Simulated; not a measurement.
## Screened interactions in LiFeF4 (Amm2)

How strongly is the local Coulomb interaction screened in LiFeF4 (Amm2)?

Program: an electronic-structure code. Level of theory: non-magnetic LDA, then constrained RPA, plane waves, PAW. Results are calculated unless marked as measured.

## Step 1: The structure

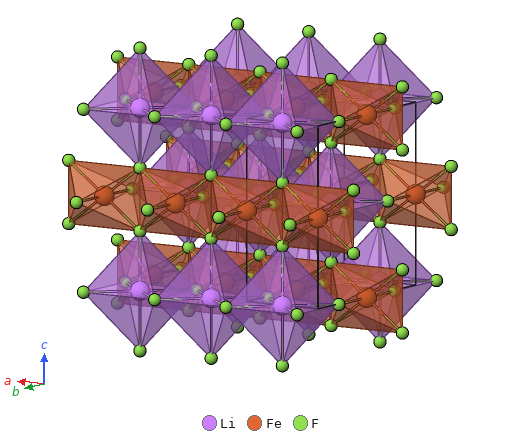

Start, viewed from a free direction; lithium purple, iron orange, fluorine green. 3×1×1 cells are drawn. This picture shows the conventional cell, with its axes. Some periodic images of atoms are drawn too.

Structure file:

```cif
data_structure
_symmetry_space_group_name_H-M 'Amm2'
_symmetry_Int_Tables_number 38
_cell_length_a 3.0359
_cell_length_b 6.3550
_cell_length_c 6.6095
_cell_angle_alpha 90.000
_cell_angle_beta 90.000
_cell_angle_gamma 90.000
_cell_volume 127.52
loop_
_atom_site_label
_atom_site_type_symbol
_atom_site_symmetry_multiplicity
_atom_site_Wyckoff_symbol
_atom_site_fract_x
_atom_site_fract_y
_atom_site_fract_z
_atom_site_occupancy
Li1 Li 2 b 0.50000 0.50000 0.49709 1
Fe1 Fe 2 a 0.00000 0.50000 0.99599 1
F1 F 4 d 0.00000 0.78650 0.99606 1
F2 F 2 b 0.50000 0.50000 0.82312 1
F3 F 2 b 0.50000 0.50000 0.16867 1
```

The cell is the Materials Project's (PBE, PBE+U or r2SCAN) relaxed one; the ions were relaxed with LDA. The default PAW set here is soft_2. Its files were made with PBE.

## Step 2: LDA bands and orbital weights

This step: DFT, LDA, plane waves, PAW.

input.yaml

```yaml
crystal:
  lattice:
    - [0.0, 2.14672978, -2.14672978]
    - [3.177492, -2.33680022, -2.33680022]
    - [-3.177492, -2.33680022, -2.33680022]
  atoms:
    - { symbol: Li, position: [0.5, 0.9970851538, 0.9970851538] }
    - { symbol: Fe, position: [0.0, 0.495994486, 0.495994486] }
    - { symbol: F, position: [0.0, 0.782564715, 0.2095588265] }
    - { symbol: F, position: [0.5, 0.3231166724, 0.3231166724] }
    - { symbol: F, position: [0.0, 0.2095588265, 0.782564715] }
    - { symbol: F, position: [0.5, 0.6686728063, 0.6686728063] }
kpoints:
  mp_grid: { grid: [12, 8, 8] }
  band_path:
    path:
      - [[0.0, 0.0, 0.0], [0.0, 0.5, 0.5], [0.0, 0.51888093, 0.48111907]]
      - [[0.0, 0.48111907, -0.48111907], [0.0, 0.0, 0.0], [0.5, 0.0, 0.0], [0.5, 0.48111907, -0.48111907]]
      - [[0.5, 0.51888093, 0.48111907], [0.5, 0.5, 0.5], [0.0, 0.5, 0.5]]
      - [[0.0, 0.0, 0.0], [0.0, 0.5, 0.0], [0.5, 0.5, 0.0], [0.5, 0.0, 0.0], [0.5, 0.5, 0.5]]
    npoints: 10
hamiltonian:
  xc: lda
scf:
  occupations: { method: gaussian, width: 0.08 }
  n_extra_bands: 19
  max_iter: 150
output:
  eigenvalues: true
  forces: true
  stress: true
  fatbands: true
  write_density: true
  write_potential: true
  elf: true
  volumetric_format: npy
```

Launch:

```bash
> dft run input.yaml --threads 4 --pin off --max-ram 9216MiB --backend cpu --events-out ev --progress --plain --runs-dir out
```

Numbers of over 12 decimals in the logs are rounded to 6 here.

The program printed:

```text
scf.n_extra_bands = 19 over 24 filled bands (N_el = 47.0): the run solves 43 bands
Engine: dft, aarch64-unknown-linux-gnu
Pseudopotentials: kind: paw
Pseudopotential: Li, paw, valence charge 3, recommended cutoff 420 eV (normal), Li.paw
Pseudopotential: Fe, paw, valence charge 16, recommended cutoff 420 eV (normal), Fe.paw
Pseudopotential: F, paw, valence charge 7, recommended cutoff 420 eV (normal), F.paw
Functional definition: SPW92
  exchange = slater_x
  correlation = pw_c
Crystal: 6 atoms, lattice volume = 63.759 Å³
Basis set: ecut = 420 eV, 1235 PW (Γ)
Bands: 43, of which v1, the nominal top of the filled ones, is band 24 counted from 1 (23 counted from 0)
Symmetry: 4 space group operations
Space group: Amm2 (ITA 38), of the structure as read, at distance tolerance 4.0e-5 Å
k-points: 147 of 768 (time reversal used)
Non-local potential: Li, projectors of the file, l = 0: 3, l = 1: 2, l = 2: 1
Non-local potential: Fe, projectors of the file, l = 0: 3, l = 1: 2, l = 2: 3, l = 3: 1
Non-local potential: F, projectors of the file, l = 0: 2, l = 1: 2, l = 2: 1
PAW form: soft (Blöchl's): semilocal exchange-correlation on the pseudo side does not see the compensation charge
PAW frozen core: Fe, regenerated for the run's functional, and the local potential with it (the file was generated under x = pbe(κ = 0.804, μ = 0.219515), c = pbe(β = 0.066725))
PAW frozen core: F, regenerated for the run's functional, and the local potential with it (the file was generated under x = pbe(κ = 0.804, μ = 0.219515), c = pbe(β = 0.066725))
PAW one-centre angular grid: Li, 110 points (default); XC on 64 Gauss nodes
PAW one-centre angular grid: Fe, 590 points (default); XC on 64 Gauss nodes
PAW one-centre angular grid: F, 110 points (default); XC on 64 Gauss nodes
Initial density: superposition of atomic densities (neutral atoms: chi_scale 0, normalization atom), corrected by the library's trained network
Initial wavefunctions: pseudopotential atomic-orbital guess
Functional: x = slater, c = lda
SCF iter   1: F=—  HF=-7798.817506 eV  |F-HF|=—  |Δ(HF+E_count)|=         —  Δρ=2.50e-2  dr2=2.74e-1  ethr=1.77e-3  ⟨swp⟩=5.3  Hψ=26674  notcnv=0  defer=964
preconditioner: auto → LDOS  [metal: Δε(μ)=0.004 eV  Ē_g=22.306 eV  σ=0.080 eV  W_gap=0.03  n_scr=18 (ndim 8)  ℏωp=28.3 eV  f_vac=0.142  D(μ)=9.40/eV (n_scr^D=152)  β→1.0]
SCF iter   2: F=—  HF=-7798.772142 eV  |F-HF|=—  |Δ(HF+E_count)|=   4.54e-2  Δρ=2.43e-2  dr2=1.23e-1  ethr=5.84e-4  ⟨swp⟩=2.1  Hψ=11062  notcnv=0  defer=1999
SCF iter   3: F=—  HF=-7798.766411 eV  |F-HF|=—  |Δ(HF+E_count)|=   5.73e-3  Δρ=3.33e-2  dr2=1.66e-1  ethr=2.62e-4  ⟨swp⟩=2.2  Hψ=8439  notcnv=0  defer=1999
SCF iter   4: F=—  HF=-7798.739969 eV  |F-HF|=—  |Δ(HF+E_count)|=   2.64e-2  Δρ=7.66e-3  dr2=1.67e-2  ethr=2.62e-4  ⟨swp⟩=1.1  Hψ=6123  notcnv=0  defer=1997
SCF iter   5: F=—  HF=-7798.738699 eV  |F-HF|=—  |Δ(HF+E_count)|=   1.27e-3  Δρ=4.77e-3  dr2=1.08e-2  ethr=3.55e-5  ⟨swp⟩=2.0  Hψ=5167  notcnv=0  defer=1994
SCF iter   6: F=—  HF=-7798.737845 eV  |F-HF|=—  |Δ(HF+E_count)|=   8.55e-4  Δρ=3.01e-3  dr2=5.27e-3  ethr=2.29e-5  ⟨swp⟩=1.0  Hψ=4325  notcnv=0  defer=1994
SCF iter   7: F=—  HF=-7798.737135 eV  |F-HF|=—  |Δ(HF+E_count)|=   7.10e-4  Δρ=1.29e-3  dr2=1.01e-3  ethr=1.12e-5  ⟨swp⟩=1.0  Hψ=4534  notcnv=0  defer=1994
SCF iter   8: F=—  HF=-7798.736983 eV  |F-HF|=—  |Δ(HF+E_count)|=   1.53e-4  Δρ=3.60e-4  dr2=7.66e-5  ethr=2.15e-6  ⟨swp⟩=1.9  Hψ=5145  notcnv=0  defer=1994
SCF iter   9: F=—  HF=-7798.736972 eV  |F-HF|=—  |Δ(HF+E_count)|=   1.03e-5  Δρ=1.93e-4  dr2=1.89e-5  ethr=1.63e-7  ⟨swp⟩=1.0  Hψ=4462  notcnv=0  defer=1994
SCF iter  10: F=—  HF=-7798.736968 eV  |F-HF|=—  |Δ(HF+E_count)|=   4.14e-6  Δρ=9.19e-5  dr2=3.94e-6  ethr=4.01e-8  ⟨swp⟩=1.9  Hψ=5373  notcnv=0  defer=1994
SCF iter  11: F=-7798.736967 eV  HF=-7798.736967 eV  |F-HF|=9.58e-8  |Δ(HF+E_count)|=   8.22e-7  Δρ=1.64e-5  dr2=9.40e-8  ethr=2.13e-10  ⟨swp⟩=13.8  Hψ=47995  notcnv=0
SCF 1 converged in 11 iterations: F = -7798.736967 eV  dr2 = 9.40e-8
  greatest PAW one-centre occupation: 1.000 electrons in one spin orbital (limit 2), on the Fe atom at site 1 (counted from 0), in its partial waves of l = 1
NSCF: frozen V_eff on 114 k-points
SCF converged after 11 iterations
Free energy (F): -7798.736967 eV
Harris-Foulkes:  -7798.736967 eV  (|F-HF|=9.58e-8)
Internal energy: -7798.706442 eV  (E = F + TS)
E sigma→0 (E₀):  -7798.721704 eV
Entropy (-TS):   -0.030526 eV (-5.088 meV/atom)
Fermi energy:    4.485329 eV
--- Per-component energies (eV) ---
  E_band       = -670.292092
  E_kinetic    = 1184.069924
  E_local      = -6047.973830  (includes V_loc(G=0)·N_el)
  E_nonlocal   = 492.798314
  E_hartree    = 2417.822230
  E_xc         = -436.192932
  E_vxc        = -564.664542  (∫ρ·V_xc dr)
  E_paw        = -2069.698073  (= ΣΔE_a)
  E_vpaw       = -570.153289  (= ΣTr[D̂ρ^β])
  E_aug_tail   = 0.008810  (compensation charges beyond the density's cutoff)
  E_ewald      = -3340.395428
  E_core_change = 0.854543  (= ΣΔE_core)
  E_smearing   = -0.030526  (= −TS)
  E_closure    = 0.000000  (closes the sum)
  Σ components = -7798.736967   (vs F -7798.736967, Δ=0.00e0)
--- Forces (eV/Å), atoms counted from 1 ---
  atom   1  Li     0.00000000     0.00466019     0.00466019
  atom   2  Fe     0.00000000     0.00061699     0.00061699
  atom   3  F      0.00752948    -0.00034188    -0.00034188
  atom   4  F      0.00000000    -0.02556546    -0.02556546
  atom   5  F     -0.00752948    -0.00034188    -0.00034188
  atom   6  F      0.00000000     0.02097668     0.02097668
  max |Σ_I F_I| component: 4.64e-6 eV/Å
--- Stress (GPa, compression-positive) ---
       -8.924588       0.000000       0.000000
        0.000000     -10.118741       5.820392
        0.000000       5.820392     -10.118741
  P = ⅓ Tr σ = -9.7207 GPa (-97.207 kbar)
--- Band table (eV; the first three rows and the last of 147) ---
  k-point 0: bands = [... 20 lower, 1.5452, 4.1151, 4.2555, 4.5404, 6.1245, 6.1441, 9.7673, 13.6121, ... 15 higher]
  k-point 1: bands = [... 20 lower, 1.5200, 4.1194, 4.2479, 4.5400, 6.1243, 6.1523, 9.9338, 13.5590, ... 15 higher]
  k-point 2: bands = [... 20 lower, 1.4451, 4.1291, 4.2290, 4.5360, 6.1240, 6.1716, 10.3905, 13.2271, ... 15 higher]
  k-point 146: bands = [... 20 lower, 1.2076, 3.9385, 4.2268, 4.4194, 5.1202, 6.2450, 14.7338, 15.0829, ... 15 higher]
```

Run time: 20 s. Hardware: 4 threads of Arm Neoverse V1, shared host; peak memory 0.62 GiB.

The column dr2 measures how far the density is from self-consistency, as an energy; F and HF (Harris–Foulkes) agree once it is small.

This step gave:

```
pressure : -9.721 GPa
```

Electronic bands along the path, in eV, zero at the Fermi level:

```
     point  band 20  band 21  band 22  band 23  band 24  band 25  band 26  band 27
         Γ    -3.11    -2.94    -0.37    -0.23     0.06     1.64     1.66     5.28
         Y    -3.44    -3.24    -0.34    -0.22     0.15     1.33     1.63     8.38
        C0    -3.43    -3.23    -0.34    -0.22     0.15     1.33     1.63     8.38
jump to Σ0    -3.43    -3.23    -0.34    -0.22     0.15     1.33     1.63     8.38
         Γ    -3.11    -2.94    -0.37    -0.23     0.06     1.64     1.66     5.28
         Z    -3.70    -3.34    -0.60    -0.14     0.13     0.66     1.55     9.04
        A0    -3.36    -3.28    -0.55    -0.26    -0.07     0.63     1.76    10.25
jump to E0    -3.36    -3.28    -0.55    -0.26    -0.07     0.63     1.76    10.25
         T    -3.36    -3.28    -0.55    -0.26    -0.07     0.63     1.76    10.25
         Y    -3.44    -3.24    -0.34    -0.22     0.15     1.33     1.63     8.38
 jump to Γ    -3.11    -2.94    -0.37    -0.23     0.06     1.64     1.66     5.28
         S    -3.21    -3.19    -0.34    -0.28     0.04     1.64     1.71     7.06
         R    -3.42    -3.26    -0.57    -0.24     0.02     0.69     2.00     9.52
         Z    -3.70    -3.34    -0.60    -0.14     0.13     0.66     1.55     9.04
         T    -3.36    -3.28    -0.55    -0.26    -0.07     0.63     1.76    10.25
```

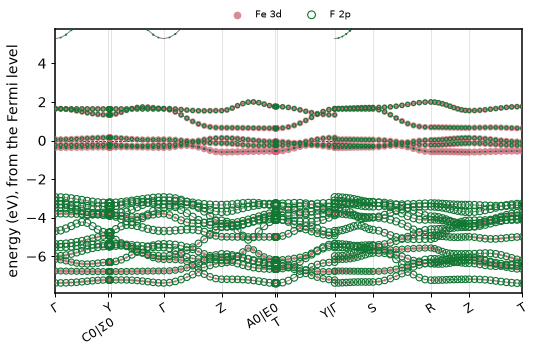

Electronic bands along the path; dots are coloured as in the legend, and their area grows with the weight.

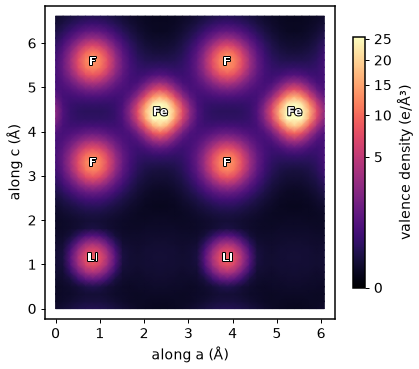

Valence density in the ac plane of the conventional cell at fractional y = 0.000, with atoms of Li and Fe and F within 0.2 Å of it. It is the smooth field of the valence electrons, not physical close to the nuclei. The map starts off the cell's origin, so that atoms lie inside it. The colour scale is stretched toward low values.

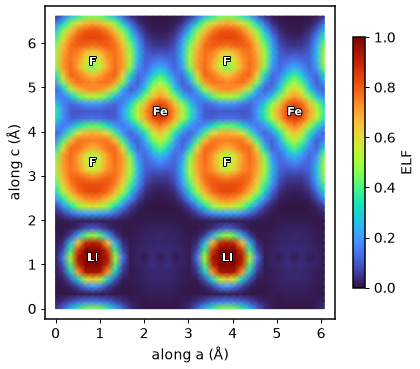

ELF in the ac plane of the conventional cell at fractional y = 0.000, with atoms of Li and Fe and F within 0.2 Å of it. It is the smooth field of the valence electrons, not physical close to the nuclei. The map starts off the cell's origin, so that atoms lie inside it.

## Step 3: Constrained RPA: Fe t2g, bands v3 to v1, 6×4×4 mesh, medium accuracy

Constrained RPA screens the interaction with every transition except those inside the target bands, which a later many-body model would treat itself.

This step: constrained RPA on LDA, plane waves, PAW.

input.yaml, the sections that differ from step 2:

```yaml
kpoints:
  mp_grid: { grid: [12, 8, 8] }
output:
  crpa:
    kmesh: [6, 4, 4]
    target_bands: [v3, v1]
    projections: [{ species: Fe, l: d, shell: 3, orbitals: [dxz, dyz, dxy] }]
  local_orbitals:
    kmesh: [12, 8, 8]
    orbitals: [{ species: Fe, l: d, shell: 3, orbitals: [dxz, dyz, dxy] }]
    window: { bands: [v3, v1] }
    seedname: lo
# crystal, hamiltonian, scf: as in step 2
```

The program printed:

```text
[...]
Crystal: 6 atoms, lattice volume = 63.759 Å³
Basis set: ecut = 420 eV, 1235 PW (Γ)
Bands: 43, of which v1, the nominal top of the filled ones, is band 24 counted from 1 (23 counted from 0)
Symmetry: 4 space group operations
[...]
k-points: 147 of 768 (time reversal used)
[...]
SCF iter   1: F=—  HF=-7798.817502 eV  |F-HF|=—  |Δ(HF+E_count)|=         —  Δρ=2.50e-2  dr2=2.74e-1  ethr=1.77e-3  ⟨swp⟩=5.3  Hψ=26674  notcnv=0  defer=964
[...]
SCF iter  11: F=-7798.736967 eV  HF=-7798.736967 eV  |F-HF|=9.62e-8  |Δ(HF+E_count)|=   8.22e-7  Δρ=1.64e-5  dr2=9.45e-8  ethr=2.13e-10  ⟨swp⟩=9.3  Hψ=32554  notcnv=0
SCF 1 converged in 11 iterations: F = -7798.736967 eV  dr2 = 9.45e-8
[...]
NSCF: frozen V_eff on 150 k-points
[...]
cRPA screening: q 1/96
cRPA screening: q 2/96
cRPA screening: q 6/96 (q-point 3)
cRPA screening: q 8/96 (q-point 6)
cRPA screening: q 10/96 (q-point 7)
cRPA screening: q 14/96 (q-point 8)
cRPA screening: q 16/96 (q-point 11)
cRPA screening: q 17/96
cRPA screening: q 19/96 (q-point 18)
cRPA screening: q 27/96 (q-point 19)
cRPA screening: q 31/96 (q-point 22)
cRPA screening: q 35/96 (q-point 23)
cRPA screening: q 43/96 (q-point 24)
cRPA screening: q 47/96 (q-point 27)
cRPA screening: q 49/96 (q-point 33)
cRPA screening: q 51/96 (q-point 34)
cRPA screening: q 59/96 (q-point 35)
cRPA screening: q 63/96 (q-point 38)
cRPA screening: q 67/96 (q-point 39)
cRPA screening: q 75/96 (q-point 40)
cRPA screening: q 79/96 (q-point 43)
cRPA screening: q 81/96 (q-point 49)
cRPA screening: q 82/96 (q-point 50)
cRPA screening: q 86/96 (q-point 51)
cRPA screening: q 88/96 (q-point 54)
cRPA screening: q 90/96 (q-point 55)
cRPA screening: q 94/96 (q-point 56)
cRPA screening: q 96/96 (q-point 59)
SCF converged after 11 iterations
Free energy (F): -7798.736967 eV
[...]
Internal energy: -7798.706442 eV  (E = F + TS)
E sigma→0 (E₀):  -7798.721704 eV
Entropy (-TS):   -0.030526 eV (-5.088 meV/atom)
Fermi energy:    4.485329 eV
[...]
--- Band table (eV; the first three rows and the last of 147) ---
  k-point 0: bands = [... 20 lower, 1.5452, 4.1151, 4.2555, 4.5404, 6.1245, 6.1441, 9.7673, 13.6121, ... 15 higher]
  k-point 1: bands = [... 20 lower, 1.5200, 4.1194, 4.2479, 4.5400, 6.1243, 6.1523, 9.9338, 13.5590, ... 15 higher]
  k-point 2: bands = [... 20 lower, 1.4451, 4.1291, 4.2290, 4.5360, 6.1240, 6.1716, 10.3905, 13.2271, ... 15 higher]
  k-point 146: bands = [... 20 lower, 1.2076, 3.9385, 4.2268, 4.4194, 5.1202, 6.2450, 14.7338, 15.0829, ... 15 higher]
--- cRPA (band scheme, projected local orbitals): target bands 22..24 (1-based), 3 Wannier function(s), 6×4×4 mesh, 48 bands' worth read of 53 solved, ecut_chi 136.0 eV, v(q+G=0) probe_charge, pair densities all_electron ---
  χ-basis size per q: N_G = 220..238
  window electrons = 5.0000, filled by tetrahedron_uncorrected; constrained ε̄⁻¹(q = 0, 0) head = 0.298762; min gauge Gram eig = 0.7299
  Kanamori averages over each shell's own Wannier functions (sites counted from 0, functions from 1):
    Site 1, 3D, 3 of 5 d orbitals (Wannier functions 1, 2, 3; wannier90's mr 2, 3, 5):
      screened: U = 4.9101 eV, U' = 3.7572 eV, J = 0.5272 eV
      screened, to within: U = 4.4e-3 eV, U' = 4.4e-3 eV, J = 7.6e-4 eV
      bare: V = 20.5652 eV, V' = 19.0231 eV, J = 0.7264 eV
  Hermiticity witness max|P − P†| over intra, direct and exchange elements: 1.24e-14 eV (screened), 7.39e-19 eV (bare)
  Reality witness max|Im| over intra, direct and exchange elements: 5.84e-13 eV (screened), 2.56e-12 eV (bare)
```

It took 4.9 min on 4 threads; peak memory 0.6 GiB.

This step gave:

```yaml
u: 4.910 eV
u_prime_inter_orbital: 3.757 eV
j: 0.5272 eV
bare_v: 20.57 eV
bare_j: 0.7264 eV
stated_bound_on_u: 0.004306 eV
u_over_bare_v: 0.2388
electrons_in_the_window: 5.000
head_of_the_constrained_inverse_dielectric_matrix: 0.2988
least_eigenvalue_of_the_projection_s_overlap: 0.7299
target_functions: 3
bands_in_the_sums: 48
r_m_s_miss_of_the_model_bands: 2.25e-5 eV
width_of_the_target_bands: 0.7468 eV
weight_of_the_projected_orbitals_in_the_window: 0.8417
```

On the Fe t2g shell, screening brings the on-site interaction from 20.6 eV down to U = 4.91 eV.

Kanamori averages over each shell's functions. Crpa shells, by row:

```
site  element  shell  orbitals  U (eV)  U' (eV)  J (eV)  bare V (eV)  bare V' (eV)  bare J (eV)  bound on U (eV)
   2       Fe     3D         3    4.91    3.757  0.5272        20.57         19.02       0.7264         0.004306
```

Density-density elements U_iijj, eV. U matrix, by row:

```
orbital  Fe2 dxz  Fe2 dyz  Fe2 dxy
Fe2 dxz     4.91    3.733    3.805
Fe2 dyz    3.733    4.911    3.733
Fe2 dxy    3.805    3.733     4.91
```

Exchange elements U_ijji, eV. J matrix, by row:

```
orbital  Fe2 dxz  Fe2 dyz  Fe2 dxy
Fe2 dxz        -    0.528    0.525
Fe2 dyz    0.528        -    0.528
Fe2 dxy    0.525    0.528        -
```

Projected local orbitals of the target window. The electronic bands at the labelled points (eV, zero at the Fermi level; # counts the bands kept):

```
     point     #1     #2     #3
         Γ  -0.37  -0.23   0.06
         Y  -0.34  -0.22   0.15
        C0  -0.34  -0.22   0.15
jump to Σ0  -0.34  -0.22   0.15
         Γ  -0.37  -0.23   0.06
         Z  -0.60  -0.14   0.13
        A0  -0.55  -0.26  -0.07
jump to E0  -0.55  -0.26  -0.07
         T  -0.55  -0.26  -0.07
         Y  -0.34  -0.22   0.15
 jump to Γ  -0.37  -0.23   0.06
         S  -0.34  -0.28   0.04
         R  -0.57  -0.24   0.02
         Z  -0.60  -0.14   0.13
         T  -0.55  -0.26  -0.07
```

The same for Kohn-Sham, solved directly:

```
point     #1     #2     #3
    Γ  -0.37  -0.23   0.06
    Y  -0.34  -0.22   0.15
   C0  -0.34  -0.22   0.15
   Σ0  -0.34  -0.22   0.15
    Γ  -0.37  -0.23   0.06
    Z  -0.60  -0.14   0.13
   A0  -0.55  -0.26  -0.07
   E0  -0.55  -0.26  -0.07
    T  -0.55  -0.26  -0.07
    Y  -0.34  -0.22   0.15
    Γ  -0.37  -0.23   0.06
    S  -0.34  -0.28   0.04
    R  -0.57  -0.24   0.02
    Z  -0.60  -0.14   0.13
```

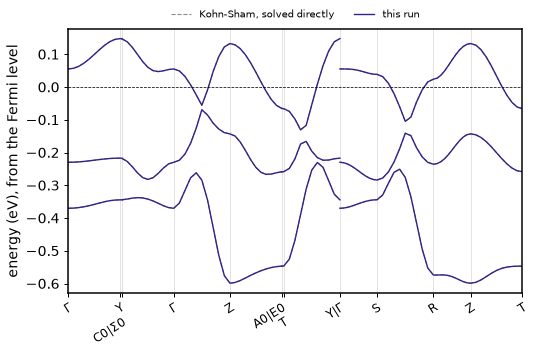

Electronic bands along the path; dashed: Kohn-Sham, solved directly.

Onsite levels, by row:

```
orbital  level less Fermi level (eV)
Fe2 dxz                      -0.1021
Fe2 dyz                      -0.3637
Fe2 dxy                      -0.1021
```

Largest distinct elements between sites. Hoppings, by row:

```
   from       to    cell  distance (Å)   t (eV)
Fe2 dxz  Fe2 dxy   1 0 0         3.036   0.0741
Fe2 dyz  Fe2 dyz  -1 0 0         3.036   0.0572
Fe2 dyz  Fe2 dyz   2 0 0         6.072   -0.046
Fe2 dxy  Fe2 dxy  -1 1 0         5.499  -0.0145
Fe2 dxy  Fe2 dxy  0 1 -1         6.355   0.0095
Fe2 dxy  Fe2 dxy   0 0 1         4.585   0.0071
Fe2 dyz  Fe2 dxz  0 0 -1         4.585   0.0051
Fe2 dyz  Fe2 dxz   1 0 1         5.499  -0.0048
Fe2 dxy  Fe2 dxy   2 0 0         6.072   0.0047
Fe2 dyz  Fe2 dyz   0 0 1         4.585  -0.0044
Fe2 dxz  Fe2 dxy  0 1 -1         6.355   0.0039
Fe2 dyz  Fe2 dyz   3 0 0         9.108  -0.0035
```

[end of part 1 of 2]

[Paths, hosts, dates, memory and timing lines, banners, echoed tables and standing remarks are left out of the program output.]

[Logs are printed without paths, hosts, clocks, repeated set-up lines and the standing remarks that a program may print on its own settings, such as how far it seeks lower states.]

[Runs of the session that timed out or met a known fault of the program may be left out.]

[Hosts, paths, dates, database ids (printed as entryN), source tags and the programs' standing remarks are cut or masked in the printed files.]
